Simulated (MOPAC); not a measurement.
**CH8N2Si2 (SMILES C=N[SiH2]N[SiH3]): PM6-D3H4**

Aim: the adiabatic ionisation energy of CH8N2Si2 at PM6-D3H4, from 2 runs. 

Program for the calculation: MOPAC 23.2.5.

4 further runs of the same task are left out: 1 that didn't finish, 3 set aside as unsound or not needed.

## 1. Starting point

CH8N2Si2 has 13 atoms, charge 0, and is taken as a singlet. As SMILES, `C=N[SiH2]N[SiH3]`. All atoms were displaced at random from a relaxed shape. The run starts from this shape.

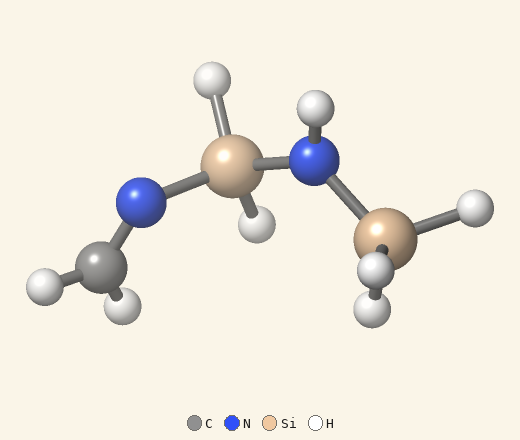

The structure, seen from a chosen angle (carbon grey, nitrogen blue, silicon light orange, hydrogen white).

## 2. A structure relaxation at PM6-D3H4

File calc.mop:

```
PM6-D3H4 GNORM=0.02 DISP MULLIK EF CYCLES=300 GRADIENTS AUX(PRECISION=6) THREADS=1
CH8N2Si2 optimise
C=N[SiH2]N[SiH3]
C     -1.972849    -1.026681     1.408269
N     -1.635220     0.095494     0.903765
Si    -0.894328     0.267682    -0.651814
N      0.615003     1.062564    -0.566136
Si     2.167752     0.325106    -0.317886
H     -1.801065    -1.981800     0.893830
H     -2.421042    -1.058188     2.396577
H     -0.686563    -1.098161    -1.262421
H     -1.847883     1.079093    -1.468150
H      0.573814     2.070051    -0.523895
H      2.755549     0.686986     0.995828
H      1.991760    -1.148884    -0.417405
H      3.154575     0.769445    -1.379622
```

Run with:

```sh
$ mopac calc.mop
```

calc.out:

```text
MOPAC v23.2.5
PM6-D3H4 CALCULATION RESULTS
[...]
 *  GNORM      - EXIT WHEN GRADIENT NORM DROPS BELOW 0.020
[...]
           Empirical Formula: C H8 N2 Si2  =    13 atoms
      MOLECULAR POINT GROUP   :   C1
[...]
 CYCLE:     1 TIME:   0.008 TIME LEFT:  2.00D  GRAD.:    67.260 HEAT: -5.989823
[...]
 CYCLE:   139 TIME:   0.000 TIME LEFT:  2.00D  GRAD.:     0.075 HEAT: -18.74533
[...]
     SCF FIELD WAS ACHIEVED
[...]
                              SUM =        -18.74533 KCAL/MOL = FINAL HEAT OF FORMATION
          TOTAL ENERGY            =       -737.44107 EV
          ELECTRONIC ENERGY       =      -2621.42863 EV
          CORE-CORE REPULSION     =       1883.98756 EV
          COSMO AREA              =        157.68 SQUARE ANGSTROMS
          COSMO VOLUME            =        153.21 CUBIC ANGSTROMS
          GRADIENT NORM           =          0.07512          =       0.02083 PER ATOM
          IONIZATION POTENTIAL    =          9.330809 EV
          HOMO LUMO ENERGIES (EV) =         -9.331 -0.275
          NO. OF FILLED LEVELS    =         15
          MOLECULAR WEIGHT        =        104.2586         POINT GROUP:  C1
[...]
              NET ATOMIC CHARGES AND DIPOLE CONTRIBUTIONS
  ATOM NO.   TYPE          CHARGE      No. of ELECS.   s-Pop       p-Pop       d-Pop
    1          C           0.017629        3.9824     1.13098     2.85139
    2          N          -0.408744        5.4087     1.55036     3.85838
    3         Si           0.260378        3.7396     1.10449     1.59393     1.04121
    4          N          -0.642615        5.6426     1.52214     4.12048
    5         Si           0.258732        3.7413     1.16888     1.76934     0.80305
    6          H           0.136252        0.8637     0.86375
    7          H           0.125058        0.8749     0.87494
    8          H           0.018858        0.9811     0.98114
    9          H           0.014520        0.9855     0.98548
   10          H           0.272752        0.7272     0.72725
   11          H          -0.019655        1.0197     1.01965
   12          H          -0.016964        1.0170     1.01696
[...]
 DIPOLE           X         Y         Z       TOTAL
 POINT-CHG.    -0.126    -0.513     1.259     1.365
 HYBRID        -0.405     0.680     1.166     1.409
 SUM           -0.530     0.167     2.424     2.487
[...]
 * JOB ENDED NORMALLY *
[...]
```

It took 1.3 s on 1 thread of Arm Neoverse N1, shared host.

The path in brief:

```tsv
step	energy from the first frame kept (eV)	largest force (eV/Å)
0	0.0000	1.8526
6	-0.1831	0.6810
12	-0.3744	0.5419
18	-0.4201	0.2851
24	-0.4336	0.0429
30	-0.4347	0.0361
36	-0.4374	0.1531
42	-0.4463	0.2220
48	-0.4563	0.3781
54	-0.4960	0.3652
60	-0.5260	0.1042
66	-0.5351	0.0790
72	-0.5389	0.0746
78	-0.5426	0.0929
84	-0.5441	0.0327
90	-0.5470	0.0441
96	-0.5510	0.0328
102	-0.5524	0.0474
108	-0.5528	0.0123
114	-0.5531	0.0050
120	-0.5529	0.0374
126	-0.5531	0.0020
132	-0.5531	0.0113
138	-0.5531	0.0021
```

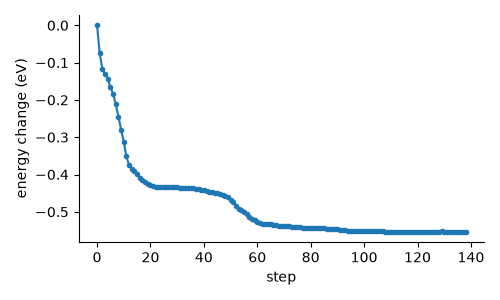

Energy along the run.

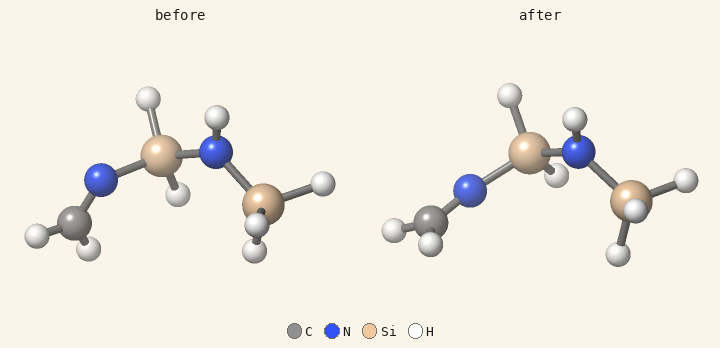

Before and after, at one scale.

After the run. Bond lengths: C1–N2 1.270 Å, N2–Si3 1.691 Å, Si3–N4 1.739 Å, N4–Si5 1.754 Å, C1–H6 1.108 Å, C1–H7 1.107 Å, Si3–H8 1.464 Å, Si3–H9 1.464 Å, N4–H10 1.035 Å, Si5–H11 1.475 Å, Si5–H12 1.475 Å, Si5–H13 1.473 Å. Some angles: C1–N2–Si3 165.4°, N2–Si3–N4 121.5°, Si3–N4–Si5 126.3°, N2–C1–H6 121.1°, N2–C1–H7 123.4°, N2–Si3–H8 103.8°, N2–Si3–H9 103.7°, N4–Si3–H8 108.1°, N4–Si3–H9 106.5°, Si3–N4–H10 116.0°.

## 3. The doublet cation: a geometry optimisation at PM6-D3H4

File input.mop:

```
PM6-D3H4 DISP CHARGE=1 CYCLES=300 GNORM=0.05 AUX(PRECISION=9) THREADS=1
CH8N2Si2 optimise

C     -2.086779 +1    -0.995161 +1     1.606059 +1
N     -1.702923 +1    -0.502056 +1     0.500748 +1
Si    -0.855594 +1     0.283154 +1    -0.734435 +1
N      0.637991 +1     1.116470 +1    -0.422371 +1
Si     2.234495 +1     0.394600 +1    -0.351127 +1
H     -3.024867 +1    -1.580490 +1     1.676523 +1
H     -1.525296 +1    -0.878342 +1     2.553093 +1
H     -0.587972 +1    -0.780677 +1    -1.704221 +1
H     -1.800957 +1     1.292565 +1    -1.215499 +1
H      0.559250 +1     2.129946 +1    -0.226601 +1
H      2.976429 +1     1.026632 +1     0.756339 +1
H      2.140175 +1    -1.058737 +1    -0.114790 +1
H      2.985580 +1     0.636943 +1    -1.594827 +1
```

Run with:

```sh
$ mopac input.mop
```

input.out:

```text
MOPAC v23.2.5
PM6-D3H4 CALCULATION RESULTS
[...]
 *  GNORM      - EXIT WHEN GRADIENT NORM DROPS BELOW 0.050
[...]
           Empirical Formula: C H8 N2 Si2  =    13 atoms
      MOLECULAR POINT GROUP   :   C1
[...]
 CYCLE:     1 TIME:   0.023 TIME LEFT:  2.00D  GRAD.:   194.157 HEAT:  179.1175
[...]
 CYCLE:    92 TIME:   0.000 TIME LEFT:  2.00D  GRAD.:     0.047 HEAT:  165.5724
[...]
     SCF FIELD WAS ACHIEVED
[...]
                              SUM =        165.57242 KCAL/MOL = FINAL HEAT OF FORMATION
          TOTAL ENERGY            =       -729.43994 EV
          ELECTRONIC ENERGY       =      -2598.87911 EV
          CORE-CORE REPULSION     =       1869.43917 EV
          COSMO AREA              =        158.38 SQUARE ANGSTROMS
          COSMO VOLUME            =        154.49 CUBIC ANGSTROMS
          GRADIENT NORM           =          0.04710          =       0.01306 PER ATOM
          IONIZATION POTENTIAL    =         13.894632 EV
          ALPHA SOMO LUMO (EV)    =        -13.926 -5.602
          BETA  SOMO LUMO (EV)    =        -13.895 -6.693
          NO. OF ALPHA ELECTRONS  =         15
          NO. OF BETA  ELECTRONS  =         14
          MOLECULAR WEIGHT        =        104.2586         POINT GROUP:  C1
[...]
              NET ATOMIC CHARGES AND DIPOLE CONTRIBUTIONS
  ATOM NO.   TYPE          CHARGE      No. of ELECS.   s-Pop       p-Pop       d-Pop
    1          C          -0.086732        4.0867     1.15496     2.93177
    2          N          -0.034120        5.0341     1.59501     3.43911
    3         Si           0.628201        3.3718     1.10455     1.46757     0.79968
    4          N          -0.694013        5.6940     1.53383     4.16018
    5         Si           0.411768        3.5882     1.17677     1.72580     0.68566
    6          H           0.263611        0.7364     0.73639
    7          H           0.262127        0.7379     0.73787
    8          H           0.006795        0.9932     0.99321
    9          H           0.006864        0.9931     0.99314
   10          H           0.293521        0.7065     0.70648
   11          H          -0.017808        1.0178     1.01781
   12          H          -0.030793        1.0308     1.03079
[...]
 DIPOLE           X         Y         Z       TOTAL
 POINT-CHG.    -5.020    -2.432     2.909     6.291
 HYBRID        -0.513     0.638     0.770     1.123
 SUM           -5.533    -1.795     3.678     6.882
[...]
                    (S**2)  =    0.804601
[...]
 * JOB ENDED NORMALLY *
[...]
```

Run time: 0.88 s. Hardware: 1 thread of Arm Neoverse N1, shared host.

The path in brief:

```tsv
step	energy from the first frame kept (eV)	largest force (eV/Å)
0	0.0000	5.7324
4	-0.5311	0.6192
8	-0.5620	0.1991
12	-0.5775	0.0726
16	-0.5803	0.0375
20	-0.5822	0.0520
24	-0.5847	0.0359
28	-0.5855	0.0177
32	-0.5859	0.0124
36	-0.5860	0.0078
40	-0.5861	0.0217
44	-0.5862	0.0075
48	-0.5864	0.0080
52	-0.5868	0.0162
56	-0.5869	0.0090
60	-0.5869	0.0061
64	-0.5871	0.0071
68	-0.5872	0.0065
72	-0.5872	0.0081
76	-0.5873	0.0039
80	-0.5873	0.0016
84	-0.5874	0.0058
88	-0.5874	0.0031
91	-0.5874	0.0012
```

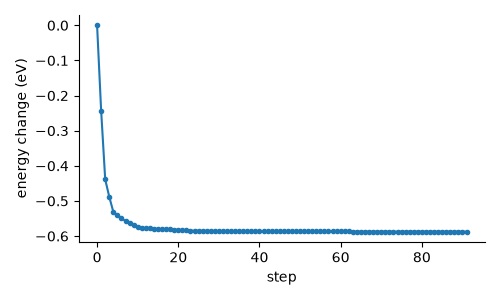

Energy along the run.

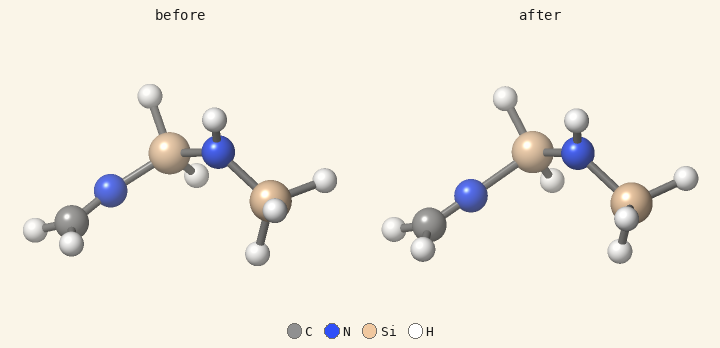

Before and after, at one scale.

After the run. Bond lengths: C1–N2 1.247 Å, N2–Si3 1.861 Å, Si3–N4 1.707 Å, N4–Si5 1.805 Å, C1–H6 1.130 Å, C1–H7 1.129 Å, Si3–H8 1.461 Å, Si3–H9 1.460 Å, N4–H10 1.044 Å, Si5–H11 1.474 Å, Si5–H12 1.477 Å, Si5–H13 1.473 Å. Some angles: C1–N2–Si3 178.5°, N2–Si3–N4 110.5°, Si3–N4–Si5 127.4°, N2–C1–H6 123.4°, N2–C1–H7 123.4°, N2–Si3–H8 98.9°, N2–Si3–H9 99.1°, N4–Si3–H8 114.9°, N4–Si3–H9 113.1°, Si3–N4–H10 118.7°.

## 4. Summary of results

Level: PM6-D3H4.

| quantity | value |
| --- | --- |
| run 1, PM6-D3H4: total energy at the end | -27.10046 Eh |
| run 1, PM6-D3H4: dipole moment | 2.49 D |
| run 1, PM6-D3H4: HOMO energy | -9.33 eV |
| run 1, PM6-D3H4: LUMO energy | -0.28 eV |
| run 1, PM6-D3H4: HOMO–LUMO gap | 9.06 eV |
| run 1, PM6-D3H4: dispersion energy | -4.48 kJ/mol |
| run 1, PM6-D3H4: heat of formation | -18.7 kcal/mol |
| doublet cation: total energy at the end | -26.80642 Eh |
| doublet cation: HOMO energy (over α and β) | -13.89 eV |
| doublet cation: LUMO energy (over α and β) | -6.69 eV |
| doublet cation: dispersion energy | -4.66 kJ/mol |
| doublet cation: heat of formation | 165.6 kcal/mol |
| doublet cation: ⟨S²⟩ | 0.805 |
| adiabatic ionisation energy (to the doublet cation, no zero-point term) | 7.993 eV |

**Reading.** The adiabatic ionisation energy (to the doublet cation, no zero-point term) is 7.99 eV (184 kcal/mol). The optimisation (run 1, PM6-D3H4) took 138 steps and changed the energy by -0.553 eV. Mulliken charges (run 1, PM6-D3H4) run from -0.94 on N4 to +0.58 on Si3. The optimisation (doublet cation) took 91 steps and changed the energy by -0.587 eV.
